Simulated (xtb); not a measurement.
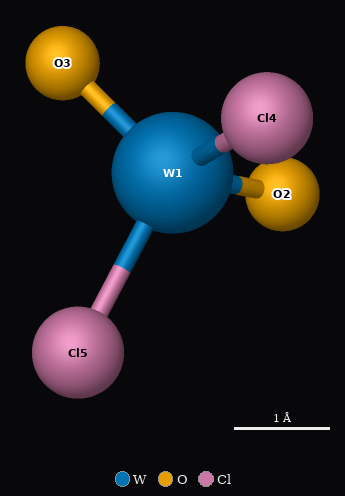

The input geometry (ball-and-stick view, seen at an oblique angle; atoms are numbered from 1 in the order of the input). Sticks mark near contacts. Bond lengths as drawn: Cl–W 2.17 Å and O–W 1.68 Å.

# WCl2O2: geometry relaxation (part 1 of 2)

System: WCl2O2, SMILES [O]=[W](=[O])([Cl])[Cl].
Method: GFN2-xTB, ALPB solvent methanol (xtb 6.7.1).

The geometry was optimised with GFN2-xTB.

### The input (coord)
```
$coord
      0.236612608064     -0.001058246630      0.165483316733  w
      0.118542519798     -0.028194713779      3.329149411014  o
      3.166973114999      0.014002870583     -1.032886505198  o
     -1.766383700471      3.308400218166     -1.202640602973  cl
     -1.755782336912     -3.293169025602     -1.259086722316  cl
$end
```

### File input.inp
```
$gbsa
   gbsagrid=vtight
$end
```

Command:
```bash
xtb coord -o -I input.inp --alpb methanol --gfn 2 | tee out.txt
```

### The program's output
```
* xtb version 6.7.1
   ID    Z sym.   atoms
    1   74 w      1
    2    8 o      2, 3
    3   17 cl     4, 5

           -------------------------------------------------
          |                Calculation Setup                |
           -------------------------------------------------

          program call               : xtb coord -o -I input.inp --alpb methanol --gfn 2
          coordinate file            : coord
          omp threads                :                     1

########################################################################
[WARNING] Please study the warnings concerning your input carefully
-1- readin_getIntValue: could not parse 'vtight'
########################################################################

           -------------------------------------------------
          |                 G F N 2 - x T B                 |
           -------------------------------------------------

      * Hamiltonian:
        H0-scaling (s, p, d)           1.850000    2.230000    2.230000
        zeta-weighting                 0.500000
      * Dispersion:
        s8                             2.700000
        a1                             0.520000
        a2                             5.000000
        s9                             5.000000
      * Repulsion:
        kExp                           1.500000    1.000000
        rExp                           1.000000
      * Coulomb:
        alpha                          2.000000
        third order                    shell-resolved
        anisotropic                    true
        a3                             3.000000
        a5                             4.000000
        cn-shift                       1.200000
        cn-exp                         4.000000
        max-rad                        5.000000

      * Solvation model:               ALPB
        Solvent                        methanol
        Parameter file                 internal GFN2-xTB/ALPB
        Dielectric constant                3.2700E+01
        Reference state                gsolv [1 M gas/solution]
        Free energy shift                  3.9449E-03 Eh       2.4755E+00 kcal/mol
        Temperature                        2.9815E+02 K
        Density                            7.9200E-01 kg/L
        Solvent mass                       3.2040E+01 g/mol
        Interaction kernel             P16
        Born radius scaling (c1)           1.6600E+00
        Born radii integrator          GBOBC
        Born offset                        0.0000E+00 a0       0.0000E+00 AA
        H-bond correction              true
        Ion screening                  false
        Surface tension                    1.0000E-05 Eh       1.5569E+01 dyn/cm
        Grid points                               230 per atom

          ...................................................
          :                      SETUP                      :
          :.................................................:
          :  # basis functions                  38          :
          :  # atomic orbitals                  35          :
          :  # shells                           13          :
          :  # electrons                        32          :
          :  max. iterations                   250          :
          :  Hamiltonian                  GFN2-xTB          :
          :  restarted?                      false          :
          :  GBSA solvation                   true          :
          :  PC potential                    false          :
          :  electronic temp.          300.0000000     K    :
          :  accuracy                    1.0000000          :
          :  -> integral cutoff          0.2500000E+02      :
          :  -> integral neglect         0.1000000E-07      :
          :  -> SCF convergence          0.1000000E-05 Eh   :
          :  -> wf. convergence          0.1000000E-03 e    :
          :  Broyden damping             0.4000000          :
          :  net charge                          0          :
          :  unpaired electrons                  0          :
          ...................................................

 iter      E             dE          RMSdq      gap      omega  full diag
   1    -11.3183174 -0.113183E+02  0.274E+01    1.50       0.0  T
   2    -12.7592687 -0.144095E+01  0.310E+01   11.58       1.0  T
   3    -17.5459569 -0.478669E+01  0.184E+01    6.97       1.0  T
   4    -18.8168764 -0.127092E+01  0.132E+01    5.25       1.0  T
   5    -18.8475715 -0.306952E-01  0.123E+01    5.57       1.0  T
   6    -19.0467856 -0.199214E+00  0.101E+01    5.45       1.0  T
   7    -19.8312543 -0.784469E+00  0.242E+00    3.28       1.0  T
   8    -19.8617276 -0.304733E-01  0.126E+00    3.72       1.0  T
   9    -19.8623417 -0.614108E-03  0.119E+00    3.72       1.0  T
  10    -19.8468237  0.155180E-01  0.171E+00    3.85       1.0  T
  11    -19.8568947 -0.100710E-01  0.125E+00    3.78       1.0  T
  12    -19.8653950 -0.850032E-02  0.673E-01    3.69       1.0  T
  13    -19.8673642 -0.196924E-02  0.476E-01    3.65       1.0  T
  14    -19.8679695 -0.605332E-03  0.204E-01    3.64       1.0  T
  15    -19.8681068 -0.137219E-03  0.156E-01    3.63       1.0  T
  16    -19.8682440 -0.137206E-03  0.736E-02    3.61       1.0  T
  17    -19.8682337  0.102200E-04  0.500E-02    3.60       1.0  T
  18    -19.8682408 -0.702176E-05  0.393E-02    3.60       1.1  T
  19    -19.8682494 -0.859706E-05  0.216E-02    3.61       2.1  T
  20    -19.8682502 -0.864975E-06  0.187E-02    3.61       2.4  T
  21    -19.8682526 -0.236161E-05  0.712E-03    3.61       6.3  T
  22    -19.8682529 -0.341424E-06  0.246E-03    3.61      18.2  T
  23    -19.8682530 -0.445211E-07  0.622E-05    3.61     719.2  T
  24    -19.8682530  0.735412E-10  0.104E-04    3.61     429.6  T

   *** convergence criteria satisfied after 24 iterations ***

         #    Occupation            Energy/Eh            Energy/eV
      -------------------------------------------------------------
         1        2.0000           -1.1670190             -31.7562
       ...           ...                  ...                  ...
        10        2.0000           -0.5047309             -13.7344
        11        2.0000           -0.5008481             -13.6288
        12        2.0000           -0.4806856             -13.0801
        13        2.0000           -0.4785780             -13.0228
        14        2.0000           -0.4778123             -13.0019
        15        2.0000           -0.4749428             -12.9239
        16        2.0000           -0.4638164             -12.6211 (HOMO)
        17                         -0.3311767              -9.0118 (LUMO)
        18                         -0.2811152              -7.6495
        19                         -0.2638563              -7.1799
        20                         -0.2161371              -5.8814
        21                         -0.2042072              -5.5568
       ...                                ...                  ...
        35                          0.7782626              21.1776
      -------------------------------------------------------------
                  HL-Gap            0.1326397 Eh            3.6093 eV
             Fermi-level           -0.3974965 Eh          -10.8164 eV

 SCC (total)                   0 d,  0 h,  0 min,  0.018 sec
 SCC setup                      ...        0 min,  0.000 sec (  1.306%)
 Dispersion                     ...        0 min,  0.000 sec (  0.465%)
 classical contributions        ...        0 min,  0.000 sec (  0.046%)
 integral evaluation            ...        0 min,  0.002 sec ( 13.022%)
 iterations                     ...        0 min,  0.012 sec ( 64.119%)
 molecular gradient             ...        0 min,  0.004 sec ( 20.337%)
 printout                       ...        0 min,  0.000 sec (  0.639%)

         :::::::::::::::::::::::::::::::::::::::::::::::::::::
         ::                     SUMMARY                     ::
         :::::::::::::::::::::::::::::::::::::::::::::::::::::
         :: total energy             -19.808251957030 Eh    ::
         :: total w/o Gsasa/hb       -19.811238502076 Eh    ::
         :: gradient norm              0.012408145516 Eh/a0 ::
         :: HOMO-LUMO gap              3.609308595688 eV    ::
         ::.................................................::
         :: SCC energy               -19.868251391393 Eh    ::
         :: -> isotropic ES            0.022639916221 Eh    ::
         :: -> anisotropic ES         -0.001081077411 Eh    ::
         :: -> anisotropic XC         -0.005212704054 Eh    ::
         :: -> dispersion             -0.005204397447 Eh    ::
         :: -> Gsolv                  -0.004304363069 Eh    ::
         ::    -> Gelec               -0.007290908115 Eh    ::
         ::    -> Gsasa               -0.000193028323 Eh    ::
         ::    -> Ghb                 -0.000765346447 Eh    ::
         ::    -> Gshift               0.003944919816 Eh    ::
         :: repulsion energy           0.059999434363 Eh    ::
         :: add. restraining           0.000000000000 Eh    ::
         :: total charge              -0.000000000000 e     ::
         :::::::::::::::::::::::::::::::::::::::::::::::::::::

      -----------------------------------------------------------
     |                   =====================                   |
     |                        A N C O P T                        |
     |                   =====================                   |
     |               Approximate Normal Coordinate               |
     |                Rational Function Optimizer                |
      -----------------------------------------------------------
      -----------------------------------------------------------
     |                   =====================                   |
     |                        A N C O P T                        |
     |                   =====================                   |
     |               Approximate Normal Coordinate               |
     |                Rational Function Optimizer                |
      -----------------------------------------------------------

          ...................................................
          :                      SETUP                      :
          :.................................................:
          :   optimization level            normal          :
          :   max. optcycles                   200          :
          :   ANC micro-cycles                  20          :
          :   degrees of freedom                 9          :
          :.................................................:
          :   RF solver                   davidson          :
          :   write xtbopt.log                true          :
          :   linear?                        false          :
          :   energy convergence         0.5000000E-05 Eh   :
          :   grad. convergence          0.1000000E-02 Eh/α :
          :   maxmium RF displ.          1.0000000          :
          :   Hlow (freq-cutoff)         0.1000000E-01      :
          :   Hmax (freq-cutoff)         5.0000000          :
          :   S6 in model hess.         20.0000000          :
          ...................................................

generating ANC from exact Hessian ...
Using Lindh-Hessian (1995)
 Shifting diagonal of input Hessian by    7.0473425189249202E-003
 Lowest  eigenvalues of input Hessian
    0.000000    0.000000    0.000000    0.000000    0.000000    0.000000
    0.010000    0.018374    0.021782    0.023995    0.086374    0.171769
    0.229665    1.052445    1.501640
 Highest eigenvalues
    0.023995    0.086374    0.171769    0.229665    1.052445    1.501640

........................................................................
.............................. CYCLE    1 ..............................
........................................................................

 iter      E             dE          RMSdq      gap      omega  full diag
   1    -19.8682530 -0.198683E+02  0.289E-05    3.61       0.0  T
   2    -19.8682530  0.326139E-10  0.703E-05    3.61     636.1  T
   3    -19.8682530 -0.390301E-10  0.165E-05    3.61    2712.8  T
     SCC iter.                  ...        0 min,  0.002 sec
     gradient                   ...        0 min,  0.004 sec
 * total energy  :   -19.8082520 Eh     change       -0.7912249E-10 Eh
   gradient norm :     0.0124085 Eh/α   predicted     0.0000000E+00 (-100.00%)
   displ. norm   :     0.0562471 α      lambda       -0.3035110E-03
   maximum displ.:     0.0418368 α      in ANC's #1, #5, #6, ...

........................................................................
.............................. CYCLE    2 ..............................
........................................................................

 iter      E             dE          RMSdq      gap      omega  full diag
   1    -19.8685709 -0.198686E+02  0.200E-01    3.70       0.0  T
   2    -19.8683845  0.186436E-03  0.652E-01    3.69       1.0  T
   3    -19.8686017 -0.217219E-03  0.871E-02    3.68       1.0  T
   4    -19.8685969  0.478117E-05  0.117E-01    3.68       1.0  T
   5    -19.8686063 -0.931714E-05  0.433E-02    3.68       1.0  T
   6    -19.8685863  0.199811E-04  0.474E-02    3.68       1.0  T
   7    -19.8686054 -0.190935E-04  0.192E-02    3.67       2.3  T
   8    -19.8686068 -0.137707E-05  0.103E-02    3.67       4.4  T
   9    -19.8686070 -0.231078E-06  0.100E-02    3.67       4.5  T
  10    -19.8686071 -0.149681E-06  0.223E-03    3.68      20.1  T
  11    -19.8686071 -0.379621E-08  0.857E-04    3.68      52.2  T
  12    -19.8686071 -0.195546E-08  0.419E-04    3.68     106.7  T
     SCC iter.                  ...        0 min,  0.005 sec
     gradient                   ...        0 min,  0.002 sec
 * total energy  :   -19.8083536 Eh     change       -0.1016161E-03 Eh
   gradient norm :     0.0034609 Eh/α   predicted    -0.1522352E-03 (  49.81%)
   displ. norm   :     0.0467534 α      lambda       -0.6771489E-04
   maximum displ.:     0.0450325 α      in ANC's #1, #5, #6, ...

........................................................................
.............................. CYCLE    3 ..............................
........................................................................

 iter      E             dE          RMSdq      gap      omega  full diag
   1    -19.8675928 -0.198676E+02  0.236E-01    3.63       0.0  T
   2    -19.8673235  0.269267E-03  0.737E-01    3.65       1.0  T
   3    -19.8676235 -0.299938E-03  0.563E-02    3.64       1.0  T
   4    -19.8676247 -0.121382E-05  0.431E-02    3.64       1.0  T
   5    -19.8676252 -0.571031E-06  0.122E-02    3.64       3.7  T
   6    -19.8676241  0.113248E-05  0.147E-02    3.64       3.0  T
   7    -19.8676257 -0.154616E-05  0.499E-03    3.64       9.0  T
   8    -19.8676257 -0.360312E-07  0.361E-03    3.64      12.4  T
   9    -19.8676257  0.617106E-10  0.381E-03    3.64      11.7  T
  10    -19.8676257 -0.795797E-08  0.146E-03    3.64      30.5  T
  11    -19.8676257 -0.118086E-08  0.128E-03    3.64      34.8  T
  12    -19.8676257 -0.735345E-08  0.440E-04    3.64     101.6  T
  13    -19.8676257 -0.530207E-09  0.364E-04    3.64     122.8  T
     SCC iter.                  ...        0 min,  0.004 sec
     gradient                   ...        0 min,  0.002 sec
 * total energy  :   -19.8083841 Eh     change       -0.3047777E-04 Eh
   gradient norm :     0.0011412 Eh/α   predicted    -0.3393306E-04 (  11.34%)
   displ. norm   :     0.0388554 α      lambda       -0.1749561E-04
   maximum displ.:     0.0355819 α      in ANC's #1, #5, #6, ...

........................................................................
.............................. CYCLE    4 ..............................
........................................................................
```

Run time: the xtb run behind this (5 atoms in its input) needed 0.12 s on one thread of Intel Xeon at 2.7 GHz. The host was shared with other jobs, which can slow a run.
